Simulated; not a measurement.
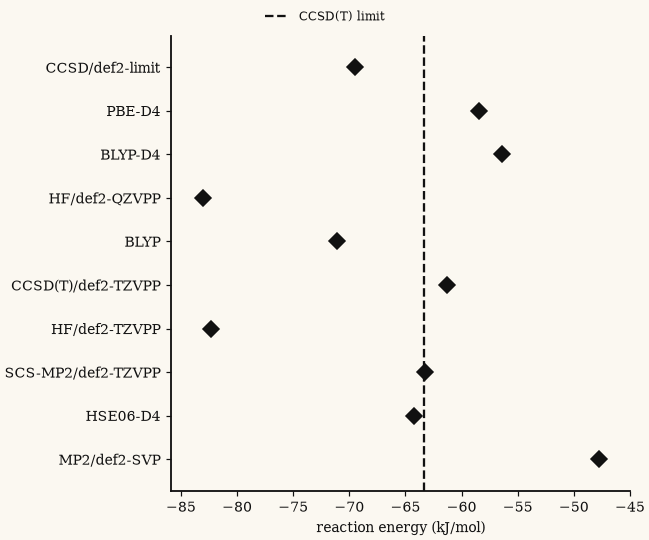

Electronic reaction energy of C₂H₆O₂Se (COC(O)[SeH]) + H₂ ([H][H]) → CH₄OSe (OC[SeH]) + CH₄O (CO) (SMILES in brackets) at several levels (functionals in def2-TZVPP unless a basis is named), isolated molecules at PBE0-D4 triple-zeta geometries, minima by their frequencies, no zero-point or thermal terms. The line is frozen-core CCSD(T) at the basis limit (MP2 extrapolated from triple and quadruple zeta, plus CCSD(T) less MP2 in a smaller set). No dispersion term is added to BLYP. The distance of CCSD(T)/def2-TZVPP, SCS-MP2/def2-TZVPP and MP2/def2-SVP to the limit includes basis error.

> What do zero-point energy and temperature add?

Zero-point change 23.6 kJ/mol; at 298.15 K and 1 bar the CCSD(T) limit plus thermal terms gives an enthalpy of reaction of −43.6 and a free energy of −59.0 kJ/mol (harmonic PBE0-D4 modes, ideal gas).

> Give the values.

| level | kJ/mol | less CCSD(T) limit |
| --- | --- | --- |
| CCSD/def2-limit | −69.5 | −6.1 |
| PBE-D4 | −58.4 | 4.9 |
| BLYP-D4 | −56.4 | 7.0 |
| HF/def2-QZVPP | −83.0 | −19.7 |
| BLYP | −71.1 | −7.8 |
| CCSD(T)/def2-TZVPP | −61.3 | 2.1 |
| HF/def2-TZVPP | −82.3 | −19.0 |
| SCS-MP2/def2-TZVPP | −63.3 | 0.1 |
| HSE06-D4 | −64.2 | −0.9 |
| MP2/def2-SVP | −47.8 | 15.6 |
| CCSD(T) limit | −63.3 | 0.0 |

Note: no scalar relativity up to krypton; outer-core shells are correlated without core-valence functions, which makes the correlated values less sure; one conformer of each flexible molecule.
